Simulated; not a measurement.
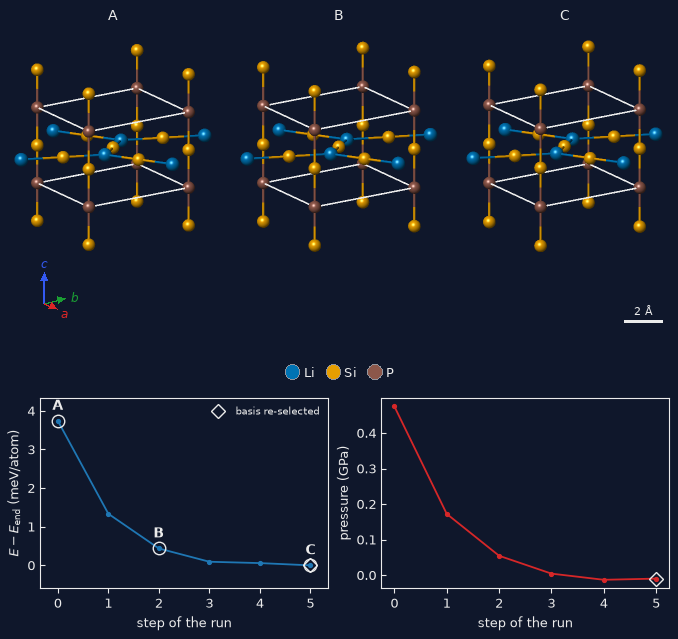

Frames of a relaxation of a crystal of Li₂Si₄P (a generated structure, set up in P6/mmm), marked on the history of the run. A ball-and-stick model of the cell of the calculation, seen slightly off an axis.

Theory: DFT PBE, scalar-relativistic, plane waves, PAW.

The input:
```yaml
crystal:
  lattice:
    - [8.1633713047, 0.0, 0.0]
    - [-4.0816856524, 7.0696869304, 0.0]
    - [0.0, 0.0, 4.0632958911]
  atoms:
    - { symbol: Li, position: [0.3333333333, 0.6666666667, 0.5] }
    - { symbol: Li, position: [0.6666666667, 0.3333333333, 0.5] }
    - { symbol: Si, position: [0.5, 0.0, 0.5] }
    - { symbol: Si, position: [0.0, 0.5, 0.5] }
    - { symbol: Si, position: [0.5, 0.5, 0.5] }
    - { symbol: Si, position: [0.0, 0.0, 0.5] }
    - { symbol: P, position: [0.0, 0.0, 0.0] }
basis:
  ecutwfc: 420
kpoints:
  mp_grid: { grid: [6, 6, 10] }
hamiltonian:
  xc: pbe
scf:
  occupations: { method: gaussian, width: 0.1 }
output:
  forces: true
  stress: true
  eigenvalues: true
relax:
  adjacent_minimum: "off"
  f_tol: 0.01
  max_steps: 80
  cell: { stress_tol: 0.05 }
```

Run as
```bash
dft run input.yaml --threads 1 --pin off --max-ram 2048MiB --backend cpu --events-out ev --progress --plain --runs-dir out
```

Q: What happens along the run?

A: Over 4 accepted moves (5 points after the start) the energy falls by 3.7 meV per atom. All forces vanish by symmetry, so only the cell relaxes. The pressure goes from 0.47 to −0.01 GPa. At 1 point the geometry stayed and the basis and grid were re-selected for the new cell (energy shift of 0.1 meV per atom at most each time). No atom moves by more than 0.005 Å relative to the cell. The drawn cell changes as follows: a = b 8.163 → 8.113 Å (−0.6 %), c 4.063 → 4.197 Å (+3.3 %); the volume changes by +2.0 %. Among the contacts that change: Si6–P7 2.032 → 2.098 Å, Li1–Si3 2.357 → 2.342 Å. The space group stays P6/mmm (No. 191). The run took 83 s on 1 thread of Arm Neoverse V1, with other jobs on the host, peak memory 0.54 GiB. Energy changes below include the shifts from bases selected anew. From step 0 to 2: volume +1.7 %, energy −3.3 meV per atom. From step 2 to 5: volume +0.3 %, energy −0.4 meV per atom.

```
step  E − E(0), meV/atom  pressure, GPa  volume, Å³/atom                      note
   0                0.00           0.47           33.500                          
   1               -2.41           0.17           33.870                          
   2               -3.30           0.05           34.070                          
   3               -3.65           0.00           34.161                          
   4               -3.68          -0.01           34.177                          
   5               -3.74          -0.01           34.177  same geometry, new basis
```
